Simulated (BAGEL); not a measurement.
# NEVPT2(14,11)/jorge-DZP (density fitting with svp-jkfit, 2 states averaged, root 2) run of SiH3F (SMILES F[SiH3])

What is the energy difference between two shapes of SiH3F at NEVPT2(14,11)/jorge-DZP (density fitting with svp-jkfit, 2 states averaged, root 2)? 

The calculation is run with BAGEL 1.2.2.

2 further runs of the same task are left out: 1 that didn't finish, 1 set aside as unsound or not needed.

## 1. The molecule

SiH3F: 5 atoms, total charge 0, spin state singlet. SMILES: `F[SiH3]`. Geometry: relaxed at PBE0-D4/def2-TZVP.

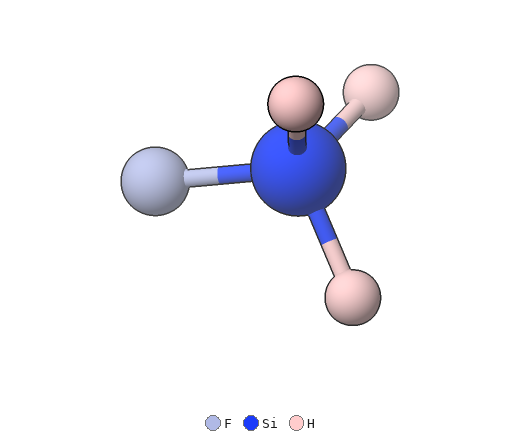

The structure, seen from a chosen angle (fluorine light blue, silicon blue, hydrogen pink).

## 2. The energy at NEVPT2(14,11)/jorge-DZP (density fitting with svp-jkfit, 2 states averaged, root 2)

File job.json:

```json
{ "bagel" : [

{
  "title" : "molecule",
  "basis" : "jorge-dzp.json",
  "df_basis" : "svp-jkfit",
  "angstrom" : false,
  "geometry" : [
    { "atom" : "F", "xyz" : [    -2.40864492,     0.30764741,     1.62138501 ] },
    { "atom" : "Si", "xyz" : [     0.08182514,    -0.03647171,    -0.05801459 ] },
    { "atom" : "H", "xyz" : [    -0.69504127,    -0.36396125,    -2.72819761 ] },
    { "atom" : "H", "xyz" : [     1.45244350,    -2.30149745,     0.85340032 ] },
    { "atom" : "H", "xyz" : [     1.66390385,     2.25519916,     0.23319220 ] }
  ]
},

{ "title" : "hf" },

{
  "title" : "nevpt2",
  "nstate" : 2,
  "nact" : 11,
  "nclosed" : 6,
  "maxiter" : 200,
  "natocc" : true,
  "canonical" : true,
  "ncore" : 6,
  "istate" : 1
}

]}
```

The basis set jorge-DZP is read from a file made from the Basis Set Exchange's data (not shown).

Command:

```bash
BAGEL_NUM_THREADS=1 BAGEL job.json > job.out
```

What it wrote:

```text
* using 1 threads per process

  ===============================================================
  ===============================================================

  *** Geometry ***

  { "atom" : "F", "xyz" : [     -2.408645,      0.307647,      1.621385 ] },
  { "atom" : "Si", "xyz" : [      0.081825,     -0.036472,     -0.058015 ] },
  { "atom" : "H", "xyz" : [     -0.695041,     -0.363961,     -2.728198 ] },
  { "atom" : "H", "xyz" : [      1.452443,     -2.301497,      0.853400 ] },
  { "atom" : "H", "xyz" : [      1.663904,      2.255199,      0.233192 ] },

  Number of auxiliary basis functions:      259

  Since a DF basis is specified, we compute 2- and 3-index integrals:
    o Being stored without compression. Storage requirement is 0.006 GB

  Number of basis functions:       54
  Number of electrons      :       26

    * METHOD: MOLECULE                             0.05

  *** RHF ***

  === Nuclear Repulsion ===
    63.0428072941

      * DIIS with orbital gradients will be used.

  === RHF iteration (jorge-dzp.json) ===
      0       -390.05238983          0.02293697           0.01
      1       -390.13017929          0.01565176           0.01
      2       -390.18040744          0.00135725           0.01
      3       -390.18102367          0.00013624           0.01
      4       -390.18103008          0.00002330           0.01
      5       -390.18103028          0.00000400           0.01
      6       -390.18103028          0.00000097           0.01
      7       -390.18103028          0.00000025           0.01
      8       -390.18103028          0.00000008           0.01
      9       -390.18103028          0.00000003           0.01
     10       -390.18103028          0.00000001           0.01
    * SCF iteration converged.

    * Permanent dipole moment:
           (   -0.548582,     0.075736,     0.369815) a.u.

    * METHOD: HF                                   0.13

    * freezing 6 orbitals
  ---------------------------
      CASSCF calculation
  ---------------------------

    * nstate   :      2
    * nclosed  :      6
    * nact     :     11
    * nvirt    :     37
  === CASSCF iteration (jorge-dzp.json) ===

    * Using the second-order algorithm

      0  0      -390.19216437     5.45e-03      3.95
      0  1      -389.83696017     0.00e+00      3.95

      1  0      -390.21354303     3.47e-03      3.80
      1  1      -389.88906193     0.00e+00      3.80

      2  0      -390.23005936     2.96e-03      4.08
      2  1      -389.91058788     0.00e+00      4.08

      3  0      -390.24380350     2.18e-03      4.23
      3  1      -389.92225351     0.00e+00      4.23

      4  0      -390.25656291     1.26e-03      4.20
      4  1      -389.92966601     0.00e+00      4.20

      5  0      -390.26482216     8.53e-04      4.15
      5  1      -389.93201475     0.00e+00      4.15

      6  0      -390.26915045     6.13e-04      4.10
      6  1      -389.93219993     0.00e+00      4.10

      7  0      -390.27068656     4.84e-04      4.07
      7  1      -389.93186650     0.00e+00      4.07

      8  0      -390.27110919     4.07e-04      3.99
      8  1      -389.93172462     0.00e+00      3.99

      9  0      -390.27119125     3.34e-04      4.02
      9  1      -389.93174898     0.00e+00      4.02

     10  0      -390.27118040     2.60e-04      3.97
     10  1      -389.93181890     0.00e+00      3.97

     11  0      -390.27115401     1.94e-04      3.99
     11  1      -389.93187979     0.00e+00      3.99

     12  0      -390.27113322     1.42e-04      3.98
     12  1      -389.93192012     0.00e+00      3.98

     13  0      -390.27112064     1.03e-04      3.78
     13  1      -389.93194349     0.00e+00      3.78

     14  0      -390.27111408     7.45e-05      3.83
     14  1      -389.93195595     0.00e+00      3.83

     15  0      -390.27111107     5.40e-05      3.84
     15  1      -389.93196216     0.00e+00      3.84

     16  0      -390.27110994     3.92e-05      3.83
     16  1      -389.93196503     0.00e+00      3.83

     17  0      -390.27110970     2.86e-05      3.83
     17  1      -389.93196622     0.00e+00      3.83

     18  0      -390.27110983     2.09e-05      3.78
     18  1      -389.93196660     0.00e+00      3.78

     19  0      -390.27111009     1.53e-05      3.77
     19  1      -389.93196663     0.00e+00      3.77

     20  0      -390.27111036     1.13e-05      3.73
     20  1      -389.93196652     0.00e+00      3.73

     21  0      -390.27111059     8.28e-06      3.78
     21  1      -389.93196637     0.00e+00      3.78

     22  0      -390.27111077     6.10e-06      3.75
     22  1      -389.93196623     0.00e+00      3.75

     23  0      -390.27111092     4.50e-06      3.76
     23  1      -389.93196611     0.00e+00      3.76

     24  0      -390.27111102     3.32e-06      3.74
     24  1      -389.93196602     0.00e+00      3.74

     25  0      -390.27111110     2.45e-06      3.67
     25  1      -389.93196595     0.00e+00      3.67

     26  0      -390.27111116     1.82e-06      3.76
     26  1      -389.93196590     0.00e+00      3.76

     27  0      -390.27111120     1.34e-06      3.76
     27  1      -389.93196586     0.00e+00      3.76

     28  0      -390.27111122     9.96e-07      3.80
     28  1      -389.93196584     0.00e+00      3.80

     29  0      -390.27111124     7.39e-07      3.80
     29  1      -389.93196582     0.00e+00      3.80

     30  0      -390.27111126     5.49e-07      3.77
     30  1      -389.93196581     0.00e+00      3.77

     31  0      -390.27111127     4.08e-07      3.76
     31  1      -389.93196580     0.00e+00      3.76

     32  0      -390.27111127     3.04e-07      3.77
     32  1      -389.93196579     0.00e+00      3.77

     33  0      -390.27111128     2.26e-07      3.78
     33  1      -389.93196579     0.00e+00      3.78

     34  0      -390.27111128     1.69e-07      3.75
     34  1      -389.93196578     0.00e+00      3.75

     35  0      -390.27111128     1.26e-07      3.80
     35  1      -389.93196578     0.00e+00      3.80

     36  0      -390.27111129     9.40e-08      3.80
     36  1      -389.93196578     0.00e+00      3.80

     37  0      -390.27111129     6.90e-08      3.46
     37  1      -389.93196578     0.00e+00      3.46

     38  0      -390.27111129     5.49e-08      3.30
     38  1      -389.93196578     0.00e+00      3.30

     39  0      -390.27111129     3.96e-08      3.67
     39  1      -389.93196578     0.00e+00      3.67

     40  0      -390.27111129     2.97e-08      3.80
     40  1      -389.93196578     0.00e+00      3.80

     41  0      -390.27111129     2.24e-08      3.83
     41  1      -389.93196578     0.00e+00      3.83

     42  0      -390.27111129     1.69e-08      3.71
     42  1      -389.93196578     0.00e+00      3.71

     43  0      -390.27111129     1.28e-08      3.80
     43  1      -389.93196578     0.00e+00      3.80

     44  0      -390.27111129     9.67e-09      3.84
     44  1      -389.93196578     0.00e+00      3.84

    * Second-order optimization converged. *

     guess   0:   closed 1111111....          open ...........
     guess   1:   closed 111111.....          open ......11...

  === FCI iteration ===

      0  0      -390.17541015     1.61e-03      0.16
      0  1      -389.82267715     1.66e-03      0.00

      1  0      -390.26525634     4.94e-04      0.16
      1  1      -389.92276185     5.58e-04      0.00

      2  0      -390.27047024     1.54e-04      0.16
      2  1      -389.93022639     2.15e-04      0.00

      3  0      -390.27108098     3.13e-05      0.16
      3  1      -389.93161193     7.71e-05      0.00

      4  0      -390.27110796     1.15e-05      0.16
      4  1      -389.93185349     4.22e-05      0.00

      5  0      -390.27111096     3.31e-06      0.16
      5  1      -389.93194225     2.16e-05      0.00

      6  0      -390.27111125     1.08e-06      0.16
      6  1      -389.93196163     9.92e-06      0.00

      7  0      -390.27111128     4.30e-07      0.16
      7  1      -389.93196523     3.91e-06      0.00

      8  0      -390.27111129     1.26e-07      0.16
      8  1      -389.93196568     1.65e-06      0.00

      9  0      -390.27111129     3.14e-08      0.16
      9  1      -389.93196576     6.76e-07      0.00

     10  0      -390.27111129     9.40e-09      0.16
     10  1      -389.93196577     2.35e-07      0.00

     11  0      -390.27111129     3.21e-09      0.16
     11  1      -389.93196578     8.51e-08      0.00

     12  0      -390.27111129     9.48e-10      0.16
     12  1      -389.93196578     3.15e-08      0.00

     13  0      -390.27111129     3.15e-10      0.16
     13  1      -389.93196578     1.39e-08      0.00

     14  0      -390.27111129     1.04e-10      0.17
     14  1      -389.93196578     7.41e-09      0.00

     15  0 *    -390.27111129     2.78e-11      0.16
     15  1      -389.93196578     7.36e-09      0.00

     16  0 *    -390.27111129     2.78e-11      0.09
     16  1      -389.93196578     8.12e-09      0.00

     17  0 *    -390.27111129     2.77e-11      0.09
     17  1      -389.93196578     5.84e-09      0.00

     18  0 *    -390.27111129     2.77e-11      0.10
     18  1      -389.93196578     3.30e-09      0.00

     19  0 *    -390.27111129     2.77e-11      0.10
     19  1      -389.93196578     1.73e-09      0.00

     20  0 *    -390.27111129     2.77e-11      0.10
     20  1      -389.93196578     6.98e-10      0.00

     21  0 *    -390.27111129     2.77e-11      0.12
     21  1      -389.93196578     2.62e-10      0.00

     22  0 *    -390.27111129     2.75e-11      0.12
     22  1      -389.93196578     1.00e-10      0.00

     23  0 *    -390.27111129     2.75e-11      0.08
     23  1 *    -389.93196578     3.85e-11      0.00

     * ci vector, state   0, <S^2> = -0.0000
       2222222....     0.9826200997
       22.2222..2.    -0.0524060163

     * ci vector, state   1, <S^2> = 0.0000
       222222ba...    -0.6865368667
       222222ab...    -0.6865368667
       222b222a...     0.0572688023
       222a222b...     0.0572688023
       2222b22a...     0.0534896168
       2222a22b...     0.0534896168

  === DF-NEVPT2 calculation ===

    * Third and fourth order RDM ( 2, 2) evaluation
      will be done with 2 passes
    * 3-index integral transformation done
    * assembly done

      NEVPT2 state 1 correlation energy:   -0.1791517117      0.22

          (+0)      0.0000000000
          (+0)'     0.0000000000
          (+1)      0.0000000000
          (+1)'     0.0000000000
          (+2)      0.0000000000
          (-1)      0.0000000000
          (-1)'    -0.0747320047
          (-2)     -0.1044197070

      NEVPT2 state 1 total energy:       -390.1111174878

    * METHOD: NEVPT2                             706.38

  ===============================================================
```

Wall time 12 min (1 thread of Arm Neoverse V1, shared host); peak memory 8.5 GiB.

[end of part 1 of 2]
